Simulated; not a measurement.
# A low-energy model for K2MoF6 (started from the K2PtCl6 type) (Fm-3m): bands, U and J

Aim: U, U′ and J for the Mo t2g shell of K2MoF6 (started from the K2PtCl6 type) (Fm-3m).

Program: an electronic-structure code. Level of theory: non-magnetic PBE, then constrained RPA, plane waves, PAW. Results are calculated unless marked as measured.

The structure was built from a prototype and need not be the compound's stable phase.

### 1. The structure

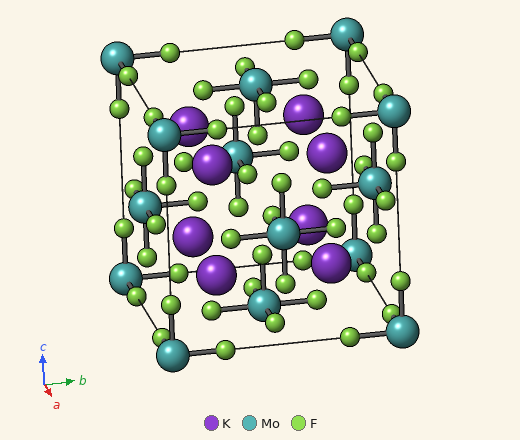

Start, viewed slightly off an axis; potassium purple, molybdenum teal, fluorine green. This picture shows the conventional cell, with its axes. Some periodic images of atoms are drawn too.

The structure was relaxed with PBE. The structure type comes from a generator and need not be one that this composition takes. The structure was generated from a model, not taken from a measurement. The runs that relaxed it are not among those shown. The program's search for lower electronic states was switched off, so nothing shows that the state found is the lowest. The default PAW set here is soft_2. Its files were made with PBE.

### 2. PBE bands and orbital weights

This step: DFT, PBE, plane waves, PAW.

Contents of input.yaml:

```yaml
crystal:
  lattice:
    - [4.29597535, 0.0, 4.29597535]
    - [4.29597535, 4.29597535, 0.0]
    - [0.0, 4.29597535, 4.29597535]
  atoms:
    - { symbol: K, position: [0.25, 0.25, 0.25] }
    - { symbol: K, position: [0.75, 0.75, 0.75] }
    - { symbol: Mo, position: [0.0, 0.0, 0.0] }
    - { symbol: F, position: [0.228923695, 0.228923695, 0.771076305] }
    - { symbol: F, position: [0.771076305, 0.771076305, 0.228923695] }
    - { symbol: F, position: [0.228923695, 0.771076305, 0.228923695] }
    - { symbol: F, position: [0.771076305, 0.228923695, 0.771076305] }
    - { symbol: F, position: [0.771076305, 0.228923695, 0.228923695] }
    - { symbol: F, position: [0.228923695, 0.771076305, 0.771076305] }
kpoints:
  mp_grid: { grid: [8, 8, 8] }
  band_path:
    path:
      - [[0.0, 0.0, 0.0], [0.5, 0.0, 0.5], [0.625, 0.25, 0.625]]
      - [[0.375, 0.375, 0.75], [0.0, 0.0, 0.0], [0.5, 0.5, 0.5], [0.5, 0.25, 0.75], [0.5, 0.0, 0.5]]
    npoints: 10
hamiltonian:
  xc: pbe
scf:
  occupations: { method: gaussian, width: 0.08 }
  n_extra_bands: 19
  max_iter: 150
  lower_state_search: "off"
output:
  eigenvalues: true
  forces: true
  stress: true
  fatbands: true
  write_density: true
  write_potential: true
  elf: true
  volumetric_format: npy
```

Started as:

```
$ dft run input.yaml --threads 4 --pin off --max-ram 14745MiB --backend cpu --events-out ev --progress --plain --runs-dir out
```

Numbers of over 12 decimals in the logs are rounded to 6 here.

The log of the run:

```text
scf.n_extra_bands = 19 over 37 filled bands (N_el = 74.0): the run solves 56 bands
Engine: dft, aarch64-unknown-linux-gnu
Pseudopotentials: kind: paw
Pseudopotential: K, paw, valence charge 9, recommended cutoff 420 eV (normal), K.paw
Pseudopotential: Mo, paw, valence charge 14, recommended cutoff 420 eV (normal), Mo.paw
Pseudopotential: F, paw, valence charge 7, recommended cutoff 420 eV (normal), F.paw
Functional definition: PBE
  parameter kappa = 0.804
  parameter beta = 0.066725
  exchange = pbe_x(kappa = kappa, mu = beta*pi^2/3)
  correlation = pbe_c(beta = beta)
Crystal: 9 atoms, lattice volume = 158.568 Å³
Basis set: ecut = 420 eV, 3119 PW (Γ), exchange–correlation on 90×90×90 points (8 copies of the dense FFT grid, shifted against one another)
Bands: 56, of which v1, the nominal top of the filled ones, is band 37 counted from 1 (36 counted from 0)
Symmetry: 48 space group operations
Space group: Fm-3m (ITA 225), of the structure as read, at distance tolerance 5.4e-5 Å
k-points: 29 of 512
Non-local potential: K, projectors of the file, l = 0: 3, l = 1: 2, l = 2: 2
Non-local potential: Mo, projectors of the file, l = 0: 3, l = 1: 2, l = 2: 2, l = 3: 1
Non-local potential: F, projectors of the file, l = 0: 2, l = 1: 2, l = 2: 1
PAW form: soft (Blöchl's): semilocal exchange-correlation on the pseudo side does not see the compensation charge
PAW one-centre angular grid: K, 110 points (default); XC on 64 Gauss nodes
PAW one-centre angular grid: Mo, 590 points (default); XC on 64 Gauss nodes
PAW one-centre angular grid: F, 110 points (default); XC on 64 Gauss nodes
Initial density: superposition of atomic densities (neutral atoms: chi_scale 0, normalization atom), corrected by the library's trained network
Initial wavefunctions: pseudopotential atomic-orbital guess
Functional: x = pbe(κ = 0.804, μ = 0.219515), c = pbe(β = 0.066725)
SCF iter   1: F=—  HF=-12888.444677 eV  |F-HF|=—  |Δ(HF+E_count)|=         —  Δρ=1.42e-3  dr2=6.43e-3  ethr=1.77e-3  ⟨swp⟩=5.4  Hψ=6393  notcnv=0  defer=222
preconditioner: auto → LDOS  [metal: Δε(μ)=0.004 eV  Ē_g=16.971 eV  σ=0.080 eV  W_gap=0.03  n_scr=26 (ndim 8)  ℏωp=23.2 eV  f_vac=0.201  D(μ)=32.30/eV (n_scr^D=608)  β→1.0]
SCF iter   2: F=—  HF=-12888.447659 eV  |F-HF|=—  |Δ(HF+E_count)|=   2.98e-3  Δρ=1.02e-3  dr2=3.03e-3  ethr=8.69e-6  ⟨swp⟩=2.1  Hψ=2682  notcnv=0  defer=274
SCF iter   3: F=—  HF=-12888.447619 eV  |F-HF|=—  |Δ(HF+E_count)|=   3.91e-5  Δρ=9.69e-4  dr2=2.60e-3  ethr=4.10e-6  ⟨swp⟩=1.0  Hψ=1323  notcnv=0  defer=274
SCF iter   4: F=—  HF=-12888.447511 eV  |F-HF|=—  |Δ(HF+E_count)|=   1.08e-4  Δρ=9.33e-4  dr2=2.25e-3  ethr=3.52e-6  ⟨swp⟩=1.0  Hψ=1323  notcnv=0  defer=274
SCF iter   5: F=—  HF=-12888.447314 eV  |F-HF|=—  |Δ(HF+E_count)|=   1.97e-4  Δρ=8.02e-4  dr2=1.44e-3  ethr=3.04e-6  ⟨swp⟩=1.0  Hψ=1323  notcnv=0  defer=274
SCF iter   6: F=—  HF=-12888.447042 eV  |F-HF|=—  |Δ(HF+E_count)|=   2.72e-4  Δρ=4.15e-4  dr2=2.42e-4  ethr=1.95e-6  ⟨swp⟩=2.0  Hψ=1385  notcnv=0  defer=274
SCF iter   7: F=—  HF=-12888.447011 eV  |F-HF|=—  |Δ(HF+E_count)|=   3.14e-5  Δρ=7.57e-5  dr2=5.27e-6  ethr=3.27e-7  ⟨swp⟩=2.0  Hψ=1825  notcnv=0  defer=274
SCF iter   8: F=—  HF=-12888.447185 eV  |F-HF|=—  |Δ(HF+E_count)|=   1.74e-4  Δρ=1.25e-5  dr2=2.07e-7  ethr=7.12e-9  ⟨swp⟩=2.0  Hψ=2399  notcnv=0  defer=274
SCF iter   9: F=-12888.447185 eV  HF=-12888.447185 eV  |F-HF|=1.09e-8  |Δ(HF+E_count)|=   5.67e-9  Δρ=1.94e-6  dr2=3.70e-9  ethr=1.35e-10  ⟨swp⟩=14.8  Hψ=12192  notcnv=0
SCF 1 converged in 9 iterations: F = -12888.447185 eV  dr2 = 3.70e-9
  greatest PAW one-centre occupation: 0.998 electrons in one spin orbital (limit 2), on the Mo atom at site 2 (counted from 0), in its partial waves of l = 0
NSCF: frozen V_eff on 62 k-points
SCF converged after 9 iterations
Free energy (F): -12888.447185 eV
Harris-Foulkes:  -12888.447185 eV  (|F-HF|=1.09e-8)
Internal energy: -12888.343840 eV  (E = F + TS)
E sigma→0 (E₀):  -12888.395512 eV
Entropy (-TS):   -0.103345 eV (-11.483 meV/atom)
Fermi energy:    5.431696 eV
--- Per-component energies (eV) ---
  E_band       = -755.666648
  E_kinetic    = 2181.945234
  E_local      = -7107.557627  (includes V_loc(G=0)·N_el)
  E_nonlocal   = 607.677124
  E_hartree    = 2663.285338
  E_xc         = -930.367347
  E_vxc        = -1169.147277  (∫ρ·V_xc dr)
  E_paw        = -5966.095717  (= ΣΔE_a)
  E_vpaw       = -595.168844  (= ΣTr[D̂ρ^β])
  E_aug_tail   = 0.012321  (compensation charges beyond the density's cutoff)
  E_ewald      = -4337.243164
  E_smearing   = -0.103345  (= −TS)
  E_closure    = -0.000000  (closes the sum)
  Σ components = -12888.447185   (vs F -12888.447185, Δ=0.00e0)
--- Forces (eV/Å), atoms counted from 1 ---
  atom   1  K     -0.00000000    -0.00000000     0.00000000
  atom   2  K      0.00000000     0.00000000     0.00000000
  atom   3  Mo     0.00000000    -0.00000000     0.00000000
  atom   4  F      0.00223783     0.00000000     0.00000000
  atom   5  F     -0.00223783     0.00000000    -0.00000000
  atom   6  F     -0.00000000     0.00000000     0.00223783
  atom   7  F      0.00000000     0.00000000    -0.00223783
  atom   8  F     -0.00000000     0.00223783     0.00000000
  atom   9  F     -0.00000000    -0.00223783     0.00000000
  max |Σ_I F_I| component: 9.70e-18 eV/Å
--- Stress (GPa, compression-positive) ---
        0.093116      -0.000000       0.000000
        0.000000       0.093116      -0.000000
        0.000000       0.000000       0.093116
  P = ⅓ Tr σ = 0.0931 GPa (0.931 kbar)
--- Band table (eV; the first three rows and the last of 29) ---
  k-point 0: bands = [... 33 lower, 0.4409, 0.4409, 0.4409, 5.3915, 5.3915, 5.3915, 7.7360, 9.0837, ... 15 higher]
  k-point 1: bands = [... 33 lower, 0.4204, 0.4204, 0.4284, 5.3989, 5.4031, 5.4031, 7.8953, 9.0681, ... 15 higher]
  k-point 2: bands = [... 33 lower, 0.3669, 0.3669, 0.3957, 5.4156, 5.4302, 5.4302, 8.3411, 9.0320, ... 15 higher]
  k-point 28: bands = [... 33 lower, 0.1565, 0.3158, 0.3158, 5.4619, 5.4619, 5.5349, 8.6480, 9.0542, ... 15 higher]
```

It took 10 s on 4 threads of Arm Neoverse V1, shared host; peak memory 0.7 GiB; 39 s of CPU time.

Reading the cycles: dr2 is the Hartree energy of the density residual (eV), the measure of convergence; HF is the Harris–Foulkes estimate of the energy, which meets the free energy F at convergence.

Numbers from this step:

| Item | Value |
| --- | --- |
| pressure | 0.09312 GPa |

The electronic bands at the labelled points (eV, zero at the Fermi level):

```tsv
point	band 34	band 35	band 36	band 37	band 38	band 39	band 40	band 41
Γ	-4.99	-4.99	-4.99	-0.04	-0.04	-0.04	2.30	3.65
X	-5.27	-5.27	-5.00	-0.04	0.10	0.10	3.06	3.73
U	-5.23	-5.21	-5.06	-0.01	0.08	0.09	3.20	3.65
jump to K	-5.23	-5.21	-5.06	-0.01	0.08	0.09	3.20	3.65
Γ	-4.99	-4.99	-4.99	-0.04	-0.04	-0.04	2.30	3.65
L	-5.15	-5.15	-5.09	0.01	0.03	0.03	3.55	3.55
W	-5.28	-5.12	-5.12	0.03	0.03	0.10	3.22	3.62
X	-5.27	-5.27	-5.00	-0.04	0.10	0.10	3.06	3.73
```

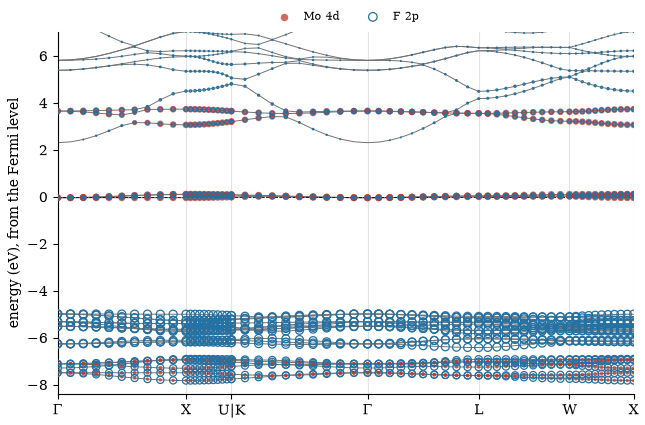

Electronic bands along the path; dots are coloured as in the legend, and their area grows with the weight.

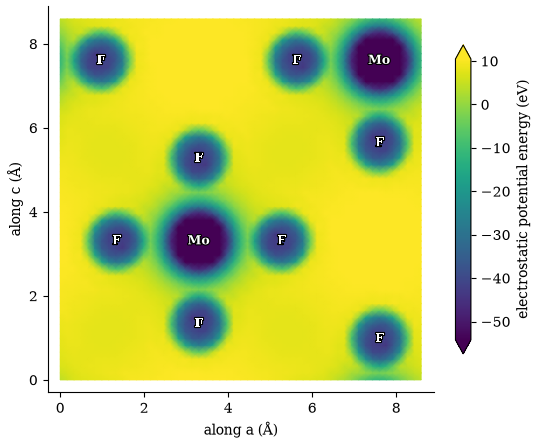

Electrostatic potential energy in the ac plane of the conventional cell at fractional y = 0.000, with atoms of Mo and F within 0.2 Å of it. With pseudopotentials it is smooth inside the atoms' cores, unlike the true potential. The map starts off the cell's origin, so that atoms lie inside it.

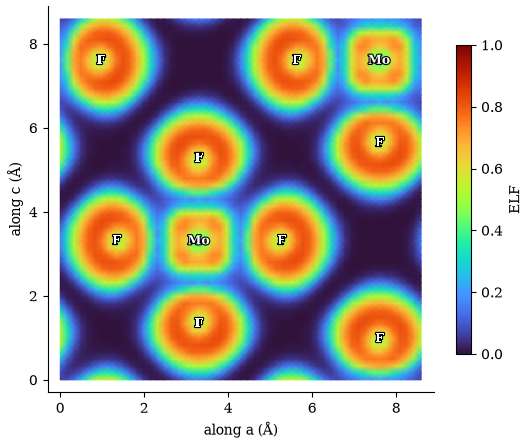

ELF in the ac plane of the conventional cell at fractional y = 0.000, with atoms of Mo and F within 0.2 Å of it. It is the smooth field of the valence electrons, not physical close to the nuclei. The map starts off the cell's origin, so that atoms lie inside it.

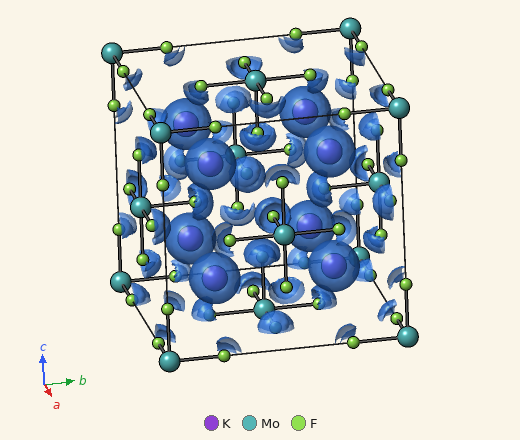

Surface of ELF = 0.8.

### 3. Constrained RPA: Mo t2g, bands v1 to c2, 4×4×4 mesh, medium accuracy

Constrained RPA screens the interaction with every transition except those inside the target bands, which a later many-body model would treat itself.

This step: constrained RPA on PBE, plane waves, PAW.

input.yaml, the sections that differ from step 2:

```yaml
kpoints:
  mp_grid: { grid: [8, 8, 8] }
output:
  crpa:
    kmesh: [4, 4, 4]
    target_bands: [v1, c2]
    projections: [{ species: Mo, l: d, shell: 4, orbitals: [dxz, dyz, dxy] }]
  local_orbitals:
    kmesh: [8, 8, 8]
    orbitals: [{ species: Mo, l: d, shell: 4, orbitals: [dxz, dyz, dxy] }]
    window: { bands: [v1, c2] }
    seedname: lo
# crystal, hamiltonian, scf: as in step 2
```

The log of the run:

```text
[...]
Crystal: 9 atoms, lattice volume = 158.568 Å³
Basis set: ecut = 420 eV, 3119 PW (Γ)
Bands: 56, of which v1, the nominal top of the filled ones, is band 37 counted from 1 (36 counted from 0)
[... 1 set-up line as in the run before ...]
[...]
k-points: 29 of 512
[...]
SCF iter   1: F=—  HF=-12888.444871 eV  |F-HF|=—  |Δ(HF+E_count)|=         —  Δρ=1.42e-3  dr2=6.43e-3  ethr=1.77e-3  ⟨swp⟩=5.4  Hψ=6393  notcnv=0  defer=222
[...]
SCF iter   9: F=-12888.447224 eV  HF=-12888.447224 eV  |F-HF|=1.11e-8  |Δ(HF+E_count)|=   8.77e-9  Δρ=1.88e-6  dr2=3.64e-9  ethr=1.35e-10  ⟨swp⟩=9.6  Hψ=6977  notcnv=0
SCF 1 converged in 9 iterations: F = -12888.447224 eV  dr2 = 3.64e-9
[...]
NSCF: frozen V_eff on 32 k-points
[...]
cRPA screening: q 1/64
cRPA screening: q 2/64
cRPA screening: q 10/64 (q-point 3)
cRPA screening: q 14/64 (q-point 6)
cRPA screening: q 20/64 (q-point 7)
cRPA screening: q 44/64 (q-point 8)
cRPA screening: q 56/64 (q-point 11)
cRPA screening: q 59/64 (q-point 28)
SCF converged after 9 iterations
Free energy (F): -12888.447224 eV
[...]
Internal energy: -12888.343878 eV  (E = F + TS)
E sigma→0 (E₀):  -12888.395551 eV
Entropy (-TS):   -0.103346 eV (-11.483 meV/atom)
Fermi energy:    5.431689 eV
[...]
--- Band table (eV; the first three rows and the last of 29) ---
  k-point 0: bands = [... 33 lower, 0.4409, 0.4409, 0.4409, 5.3915, 5.3915, 5.3915, 7.7360, 9.0836, ... 15 higher]
  k-point 1: bands = [... 33 lower, 0.4204, 0.4204, 0.4284, 5.3989, 5.4031, 5.4031, 7.8953, 9.0680, ... 15 higher]
  k-point 2: bands = [... 33 lower, 0.3669, 0.3669, 0.3957, 5.4156, 5.4302, 5.4302, 8.3411, 9.0319, ... 15 higher]
  k-point 28: bands = [... 33 lower, 0.1565, 0.3158, 0.3158, 5.4618, 5.4618, 5.5349, 8.6479, 9.0540, ... 15 higher]
--- cRPA (band scheme, projected local orbitals): target bands 37..39 (1-based), 3 Wannier function(s), 4×4×4 mesh, 78 bands' worth read of 83 solved, ecut_chi 136.0 eV, v(q+G=0) probe_charge, pair densities all_electron ---
  bands read: the sum over 78 bands ends inside a degenerate multiplet in 11 slots, whose members it reads at an even weight; the widest, k=0: bands 77 to 79 (counted from 1) at 2/3 each
  χ-basis size per q: N_G = 537..588
  window electrons = 2.0000, filled by tetrahedron_uncorrected; constrained ε̄⁻¹(q = 0, 0) head = 0.493398; min gauge Gram eig = 0.7377
  Kanamori averages over each shell's own Wannier functions (sites counted from 0, functions from 1):
    Site 2, 4D, 3 of 5 d orbitals (Wannier functions 1, 2, 3; wannier90's mr 2, 3, 5):
      screened: U = 5.9574 eV, U' = 5.1935 eV, J = 0.3493 eV
      screened, to within: U = 2.4e-2 eV, U' = 2.4e-2 eV, J = 6.9e-4 eV
      bare: V = 13.0478 eV, V' = 11.9776 eV, J = 0.4791 eV
  Hermiticity witness max|P − P†| over intra, direct and exchange elements: 6.22e-15 eV (screened), 1.15e-25 eV (bare)
  Reality witness max|Im| over intra, direct and exchange elements: 1.56e-20 eV (screened), 3.11e-20 eV (bare)
```

Wall time 94 s (4 threads); peak memory 1.1 GiB.

This step gave:

| Quantity | Value |
| --- | --- |
| U | 5.957 eV |
| U prime (inter-orbital) | 5.194 eV |
| J | 0.3493 eV |
| bare V | 13.05 eV |
| bare J | 0.4791 eV |
| stated bound on U | 0.02304 eV |
| U over bare V | 0.4566 |
| electrons in the window | 2.000 |
| head of the constrained inverse dielectric matrix | 0.4934 |
| least eigenvalue of the projection's overlap | 0.7377 |
| target functions | 3 |
| bands in the sums | 78 |
| r.m.s. miss of the model bands | 2.36e-5 eV |
| width of the target bands | 0.1435 eV |
| weight of the projected orbitals in the window | 0.7481 |

On the Mo t2g shell, screening brings the on-site interaction from 13.0 eV down to U = 5.96 eV.

Kanamori averages over each shell's functions. Crpa shells, by row:

```tsv
site	element	shell	orbitals	U (eV)	U' (eV)	J (eV)	bare V (eV)	bare V' (eV)	bare J (eV)	bound on U (eV)
3	Mo	4D	3	5.957	5.194	0.3493	13.05	11.98	0.4791	0.02304
```

Density-density elements U_iijj, eV. U matrix, by row:

```tsv
orbital	Mo3 dxz	Mo3 dyz	Mo3 dxy
Mo3 dxz	5.957	5.194	5.194
Mo3 dyz	5.194	5.957	5.194
Mo3 dxy	5.194	5.194	5.957
```

Exchange elements U_ijji, eV. J matrix, by row:

```tsv
orbital	Mo3 dxz	Mo3 dyz	Mo3 dxy
Mo3 dxz	-	0.349	0.349
Mo3 dyz	0.349	-	0.349
Mo3 dxy	0.349	0.349	-
```

Projected local orbitals of the target window. The electronic bands at the labelled points (eV, zero at the Fermi level; # counts the bands kept):

```tsv
point	#1	#2	#3
Γ	-0.04	-0.04	-0.04
X	-0.04	0.10	0.10
U	-0.01	0.08	0.09
jump to K	-0.01	0.08	0.09
Γ	-0.04	-0.04	-0.04
L	0.01	0.03	0.03
W	0.03	0.03	0.10
X	-0.04	0.10	0.10
```

The same for Kohn-Sham, solved directly:

```tsv
point	#1	#2	#3
Γ	-0.04	-0.04	-0.04
X	-0.04	0.10	0.10
U	-0.01	0.08	0.09
K	-0.01	0.08	0.09
Γ	-0.04	-0.04	-0.04
L	0.01	0.03	0.03
W	0.03	0.03	0.10
X	-0.04	0.10	0.10
```

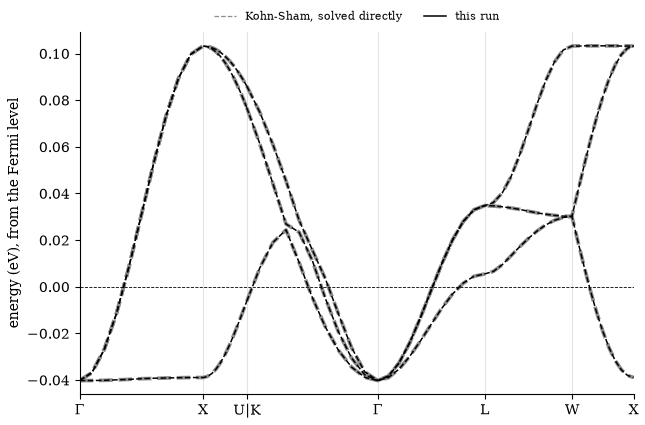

Electronic bands along the path; dashed: Kohn-Sham, solved directly.

Onsite levels, by row:

```tsv
orbital	level less Fermi level (eV)
Mo3 dxz	0.0294
Mo3 dyz	0.0294
Mo3 dxy	0.0294
```

Largest distinct elements between sites. Hoppings, by row:

```tsv
from	to	cell	distance (Å)	t (eV)
Mo3 dyz	Mo3 dyz	0 0 1	6.075	-0.0178
Mo3 dxz	Mo3 dyz	0 -1 0	6.075	0.0024
Mo3 dxy	Mo3 dxy	1 1 -1	8.592	9.00e-4
Mo3 dxz	Mo3 dxz	0 -2 2	12.15	-3.00e-4
Mo3 dxz	Mo3 dxz	-1 -1 2	10.52	0
Mo3 dyz	Mo3 dyz	1 1 -1	8.592	0
Mo3 dyz	Mo3 dyz	0 -1 0	6.075	0
Mo3 dxy	Mo3 dxy	-1 -2 2	13.59	0
Mo3 dxy	Mo3 dxy	0 -3 0	18.23	0
Mo3 dxy	Mo3 dxy	-2 0 3	16.07	0
Mo3 dxy	Mo3 dxy	-3 -1 4	21.91	0
Mo3 dxy	Mo3 dxz	3 -1 -1	14.88	0
```

### 4. What came out

| Quantity | Value |
| --- | --- |
| Mo t2g | U 5.96 eV, U′ 5.19 eV, J 0.35 eV, bare V 13.0 eV |
| method | constrained RPA on non-magnetic PBE, 4×4×4 mesh, static; search for lower states off |

In words: For Mo t2g, screening cuts the on-site interaction from 13.05 eV to 5.96 eV (46 %), while J goes only from 0.48 eV to 0.35 eV: the monopole is screened far more than the multipoles. U − 2J differs from U′ by +0.07 eV, so the Kanamori relation holds well. U is 42 times the width of the target bands. The parent state is non-magnetic and the interaction static (zero frequency); U depends on the window and the orbitals, so it belongs to this model alone. The bands cross the Fermi level under this constraint, which need not be the crystal's state: magnetic order, correlation or a lattice distortion may open a gap.

[Paths, hosts, dates, memory and timing lines, banners, echoed tables and standing remarks are left out of the program output.]

[Logs are printed without paths, hosts, clocks, repeated set-up lines and the standing remarks that a program may print on its own settings, such as how far it seeks lower states.]

[Runs of the session that timed out or met a known fault of the program may be left out.]

[Hosts, paths, dates, database ids (printed as entryN), source tags and the programs' standing remarks are cut or masked in the printed files.]
